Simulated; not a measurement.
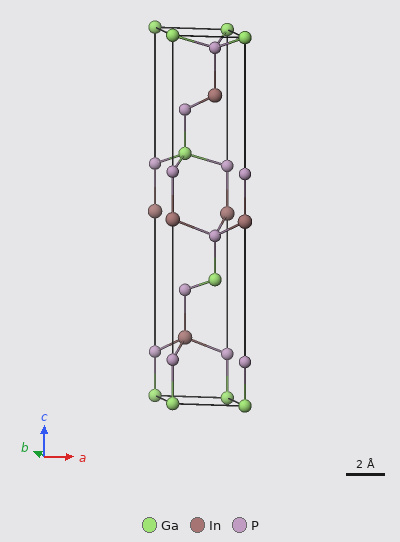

**Figure 1.** The structure as given in the input (ball-and-stick view of the cell 3 times as large as that of the calculation, set on its symmetry axes, seen slightly off an axis). An atom can appear more than once, as a periodic image. Near neighbours in the periodic cell (some may lie outside the picture): Ga has 4 P at 2.35 to 2.43 Å; In has 4 P at 2.50 to 2.55 Å; P has 3 Ga at 2.43 Å and 1 In at 2.55 Å; P has 1 Ga at 2.35 Å and 3 In at 2.50 Å.

# Run report: InGaP2, Wannier-function calculation

System: InGaP2 (4 atoms in the cell).
Method: maximally localised Wannier functions of HSE06 bands, plane waves, PAW (unnamed code).

The structure was built on a prototype by a generator; it need not be a known phase. The run did not end well. The geometry comes from this level: r2SCAN. It belongs to a series of runs on one base structure; here: cation s and anion p, disentangled.

## Input
```yaml
crystal:
  lattice:
    - [2.0074136418, 1.1589808065, 6.5849268861]
    - [-2.0074136418, 1.1589808065, 6.5849268861]
    - [0.0, -2.317961613, 6.5849268861]
  atoms:
    - { symbol: Ga, position: [0.9997784782, -0.0002215218, -0.0002215218] }
    - { symbol: In, position: [0.499419487, 0.499419487, 0.499419487] }
    - { symbol: P, position: [0.3701244854, 0.3701244854, 0.3701244854] }
    - { symbol: P, position: [0.8806775494, 0.8806775494, 0.8806775494] }
kpoints:
  mp_grid: { grid: [6, 6, 6] }
  band_path:
    path:
      - [0.0, 0.0, 0.0]
      - [-0.5, -0.5, -0.5]
      - [-0.5, -0.1873185334, -0.8126814666]
      - [-0.1873185334, 0.1873185334, -0.5]
      - [0.0, 0.0, -0.5]
      - [0.0, 0.3436592667, -0.3436592667]
      - [-0.3436592667, 0.0, -0.6563407333]
      - [-0.5, 0.0, -0.5]
    npoints: 1
hamiltonian:
  xc: hse06
scf:
  occupations: { method: fixed }
  n_extra_bands: 8
output:
  forces: false
  stress: false
  eigenvalues: true
  wannier:
    kmesh: [6, 6, 6]
    projections:
      - { species: Ga, l: s, shell: 4 }
      - { species: In, l: s, shell: 5 }
      - { species: P, l: p, shell: 3 }
    minimise: true
    write_hr: true
    conv_tol: 1.0e-08
    max_iter: 3000
    disentanglement: { window: [-3.42, 20.07], frozen_window: [-0.42, 8.87] }
```

Machine: 4 threads of Arm Neoverse V2, 24 GiB of memory available, shared host.

Launched with:
```bash
dft run input.yaml --threads 4 --pin off --max-ram 3686MiB --backend cpu --events-out ev --progress --plain --runs-dir out
```

## Output
```
basis.fft_grid_basis auto: the FFT boxes are laid along the combinations [[1, 0, -1], [0, 1, -1], [0, 0, 1]] of the cell's own vectors, 4.015, 4.015 and 6.981 Å long. The dense box has 27×27×48 points. Along the cell's own vectors, as sized, it would have 48×48×48, 3.16 times as many. Of the 6 symmetry operations that the crystal satisfies within crystal.symmetry.tolerance (time reversal apart; of a slab, those that keep its plane) the dense box along the cell's own vectors carries 6, and the one as laid loses 4 of those. basis.fft_grid_basis: typed keeps the cell's own vectors: state it where this run's energies or levels are differenced outside the engine with another run's, or held beside a run that keeps those vectors.
scf.n_extra_bands = 8 over 18 filled bands (N_el = 36.0): the run solves 26 bands
Engine: dft, aarch64-unknown-linux-gnu
Pseudopotentials: kind: paw
Pseudopotential: Ga, paw, valence charge 13, recommended cutoff 420 eV (normal), Ga.paw
Pseudopotential: In, paw, valence charge 13, recommended cutoff 420 eV (normal), In.paw
Pseudopotential: P, paw, valence charge 5, recommended cutoff 420 eV (normal), P.paw
Functional definition: HSE06
  parameter a = 0.25
  parameter omega = 0.11/bohr
  exchange = pbe_x - a*pbe_x_sr(omega) + a*exact_x_sr(omega)
  correlation = pbe_c
davidson cushion auto → on  (no smearing: the cushion is to keep the highest requested band from converging to the state above it; pin scf.eigensolver.cushion to override)
Crystal: 4 atoms, lattice volume = 91.921 Å³
Basis set: ecut = 420 eV, 1781 PW (Γ), FFT grids on a1−a3, a2−a3, a3
Bands: 26, of which v1, the nominal top of the filled ones, is band 18 counted from 1 (17 counted from 0)
Symmetry: 6 space group operations
Space group: R3m (ITA 160), of the structure as read, at distance tolerance 4.5e-5 Å
k-points: 32 of 216 (time reversal used)
Non-local potential: Ga, projectors of the file, l = 0: 2, l = 1: 2, l = 2: 3, l = 3: 1
Non-local potential: In, projectors of the file, l = 0: 2, l = 1: 2, l = 2: 2, l = 3: 2
Non-local potential: P, projectors of the file, l = 0: 2, l = 1: 2, l = 2: 2
PAW form: soft (Blöchl's): semilocal exchange-correlation on the pseudo side does not see the compensation charge
PAW frozen core: Ga, regenerated for the run's functional, and the local potential with it (the file was generated under x = pbe(κ = 0.804, μ = 0.2195149727645171), c = pbe(β = 0.06672455060314922))
PAW frozen core: In, regenerated for the run's functional, and the local potential with it (the file was generated under x = pbe(κ = 0.804, μ = 0.2195149727645171), c = pbe(β = 0.06672455060314922))
PAW frozen core: P, regenerated for the run's functional, and the local potential with it (the file was generated under x = pbe(κ = 0.804, μ = 0.2195149727645171), c = pbe(β = 0.06672455060314922))
PAW one-centre angular grid: Ga, 590 points (default); XC on 64 Gauss nodes
PAW one-centre angular grid: In, 590 points (default); XC on 64 Gauss nodes
PAW one-centre angular grid: P, 110 points (default); XC on 64 Gauss nodes
Initial density: superposition of atomic densities (neutral atoms: chi_scale 0, normalization atom), corrected by the library's trained network
Initial wavefunctions: pseudopotential atomic-orbital guess
Functional: x = pbe(κ = 0.804, μ = 0.2195149727645171), c = pbe(β = 0.06672455060314922), warm-up for x = pbe(κ = 0.804, μ = 0.2195149727645171) + 0.25 (exact − pbe) at short range (hse, ω = 0.20786987370883472 Å⁻¹), c = pbe(β = 0.06672455060314922); HSE06 as pw.x's `hse` composes it (authors' and Libxc's form: `xc: wpbeh`)
SCF iter   1: F=—  HF=-10893.391253 eV  |F-HF|=—  |Δ(HF+E_count)|=         —  Δρ=1.83e-3  dr2=7.41e-3  ethr=1.77e-3  ⟨swp⟩=8.6  Hψ=4023  notcnv=0
preconditioner: auto → none  [insulator: Δε(μ)=0.713 eV  Ē_g=15.063 eV  n_scr=22 (ndim 8)  ℏωp=23.2 eV  f_vac=0.017]
SCF iter   2: F=—  HF=-10893.390222 eV  |F-HF|=—  |Δ(HF+E_count)|=   1.03e-3  Δρ=7.45e-4  dr2=1.32e-3  ethr=2.06e-5  ⟨swp⟩=4.8  Hψ=2729  notcnv=0
SCF iter   3: F=—  HF=-10893.389998 eV  |F-HF|=—  |Δ(HF+E_count)|=   2.24e-4  Δρ=2.79e-4  dr2=1.48e-4  ethr=3.67e-6  ⟨swp⟩=3.4  Hψ=2186  notcnv=0
SCF iter   4: F=-10893.390048 eV  HF=-10893.390041 eV  |F-HF|=6.85e-6  |Δ(HF+E_count)|=   4.32e-5  Δρ=1.36e-4  dr2=3.07e-5  ethr=4.11e-7  ⟨swp⟩=4.0  Hψ=2368  notcnv=0
SCF 1 stopped early in 4 iterations: F = -10893.390048 eV  dr2 = 3.07e-5
  greatest PAW one-centre occupation: 0.994 electrons in one spin orbital (limit 2), on the Ga atom at site 0 (counted from 0), in its partial waves of l = 2
Initial density: handed on by an earlier stage of this run
Initial wavefunctions: those handed on with the density
Functional: x = pbe(κ = 0.804, μ = 0.2195149727645171) + 0.25 (exact − pbe) at short range (hse, ω = 0.20786987370883472 Å⁻¹), c = pbe(β = 0.06672455060314922); HSE06 as pw.x's `hse` composes it (authors' and Libxc's form: `xc: wpbeh`)
Exchange kernel: α = 0.2500, screened, ω = 0.2079 Å⁻¹, Wigner–Seitz truncation, v(0) = 1046.7877 eV·Å³, q-mesh 6×6×6, nearest image of the exchange supercell L = 24.09 Å, pair-density grid 24×24×45, without the augmentation charges, whose exchange is taken in its separable form by FFT convolution over the k-point mesh (the finest that the files' search goes to), smooth part of the exact exchange by density-matrix convolution
Frozen-core exchange: fock
SCF iter   1: F=—  HF=-10898.966798 eV  |F-HF|=—  |Δ(HF+E_count)|=         —  Δρ=9.58e-3  dr2=3.64e-2  ethr=8.54e-7  ⟨swp⟩=7.9  Hψ=4934  notcnv=0
preconditioner: auto → none  [insulator: Δε(μ)=1.423 eV  Ē_g=17.464 eV  n_scr=22 (ndim 8)  ℏωp=23.2 eV  f_vac=0.013]
SCF iter   2: F=—  HF=-10898.950932 eV  |F-HF|=—  |Δ(HF+E_count)|=   1.59e-2  Δρ=2.18e-3  dr2=4.28e-3  ethr=8.54e-7  ⟨swp⟩=4.8  Hψ=3554  notcnv=0
SCF iter   3: F=—  HF=-10898.963087 eV  |F-HF|=—  |Δ(HF+E_count)|=   1.22e-2  Δρ=2.40e-3  dr2=2.29e-3  ethr=8.54e-7  ⟨swp⟩=4.8  Hψ=3559  notcnv=0
SCF iter   4: F=—  HF=-10898.962745 eV  |F-HF|=—  |Δ(HF+E_count)|=   3.43e-4  Δρ=7.81e-4  dr2=2.46e-4  ethr=8.54e-7  ⟨swp⟩=3.2  Hψ=2540  notcnv=0
SCF iter   5: F=—  HF=-10898.963016 eV  |F-HF|=—  |Δ(HF+E_count)|=   2.72e-4  Δρ=3.02e-4  dr2=1.51e-4  ethr=6.33e-7  ⟨swp⟩=4.1  Hψ=2286  notcnv=0  defer=1
SCF iter   6: F=—  HF=-10898.962996 eV  |F-HF|=—  |Δ(HF+E_count)|=   2.00e-5  Δρ=1.23e-4  dr2=8.61e-5  ethr=4.15e-7  ⟨swp⟩=4.0  Hψ=2511  notcnv=0
iter 7 solved again at ethr=1.08e-8 eV; its pass at ethr=2.33e-7 eV (dr2=3.90e-6 eV) is discarded
SCF iter   7: F=-10898.962971 eV  HF=-10898.962975 eV  |F-HF|=3.62e-6  |Δ(HF+E_count)|=   2.16e-5  Δρ=2.86e-5  dr2=5.80e-6  ethr=1.08e-8  ⟨swp⟩=2.9  Hψ=3991  notcnv=0
SCF 2 stopped early in 7 iterations: F = -10898.962971 eV  dr2 = 5.80e-6
  greatest PAW one-centre occupation: 0.995 electrons in one spin orbital (limit 2), on the Ga atom at site 0 (counted from 0), in its partial waves of l = 2
hybrid outer 1: dexx = +1.423e-2 eV, tail = 3.69e-5 eV
Exchange kernel: α = 0.2500, screened, ω = 0.2079 Å⁻¹, Wigner–Seitz truncation, v(0) = 1046.7877 eV·Å³, q-mesh 6×6×6, nearest image of the exchange supercell L = 24.09 Å, pair-density grid 24×24×45, without the augmentation charges, whose exchange is taken in its separable form by FFT convolution over the k-point mesh (the finest that the files' search goes to), smooth part of the exact exchange by density-matrix convolution
Frozen-core exchange: fock
SCF iter   1: F=—  HF=-10898.962734 eV  |F-HF|=—  |Δ(HF+E_count)|=         —  Δρ=3.83e-5  dr2=1.99e-6  ethr=5.12e-7  ⟨swp⟩=3.2  Hψ=2064  notcnv=0
preconditioner: auto → none  [insulator: Δε(μ)=1.490 eV  Ē_g=17.354 eV  n_scr=22 (ndim 8)  ℏωp=23.2 eV  f_vac=0.014]
iter 2 solved again at ethr=2.91e-10 eV; its pass at ethr=3.98e-9 eV (dr2=1.05e-7 eV) is discarded
SCF iter   2: F=—  HF=-10898.962734 eV  |F-HF|=—  |Δ(HF+E_count)|=   5.43e-8  Δρ=1.32e-5  dr2=2.38e-7  ethr=2.91e-10  ⟨swp⟩=2.0  Hψ=4844  notcnv=0
SCF iter   3: F=—  HF=-10898.962735 eV  |F-HF|=—  |Δ(HF+E_count)|=   8.14e-7  Δρ=9.14e-6  dr2=1.46e-7  ethr=2.91e-10  ⟨swp⟩=4.8  Hψ=2928  notcnv=0  defer=3
SCF iter   4: F=-10898.962734 eV  HF=-10898.962734 eV  |F-HF|=2.23e-9  |Δ(HF+E_count)|=   3.48e-8  Δρ=1.74e-6  dr2=4.50e-9  ethr=2.91e-10  ⟨swp⟩=3.0  Hψ=2139  notcnv=0
SCF 3 converged in 4 iterations: F = -10898.962734 eV  dr2 = 4.50e-9
```

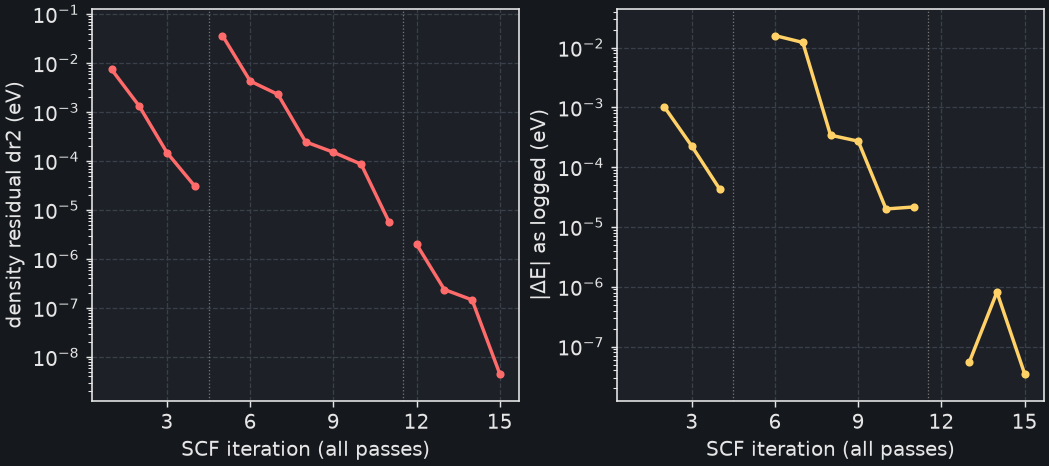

**Figure 2.** Convergence of the self-consistent field: density residual dr2 and size of the energy change against the SCF iteration. The run starts with a semilocal functional; after that each stretch between dotted lines is one SCF of the hybrid functional between two exact rebuilds of the exchange operator by the outer loop. Early passes are stopped at a loose threshold. The passes take 4, 7 and 4 iterations.

```
hybrid outer 2: dexx = +8.579e-7 eV, tail = 2.80e-8 eV, Δε = 2.41e-3 eV (about 7.58e-5 eV left of the loop's levels)
the search or the solves at the SCF's close seem to have found levels that the self-consistency loop had missed (the run counts 1). By its estimate they hold under 1e-12 electrons; where the run keeps them, the occupations were computed again with them
NSCF: frozen V_eff on 8 k-points
NSCF: frozen V_eff on 34 k-points
the Wannier pass solved 34 of the 216 points of its mesh, and has the states at the others by symmetry: states obtained by the crystal's operations at points that were solved too leave a residual of 7.51e-14 eV (read by the count's bands and the next), within 5.56e-6 eV
NSCF: frozen V_eff on 34 k-points
```

## Outcome

- outcome: stopped at the time limit
- space group (tolerance 0.01 Å): R3m (160)
- wall time: 9.3 min (CPU time 35 min)
- peak memory: 2.5 GiB

## What went wrong

The run was cut off by its time limit, so the output is incomplete.
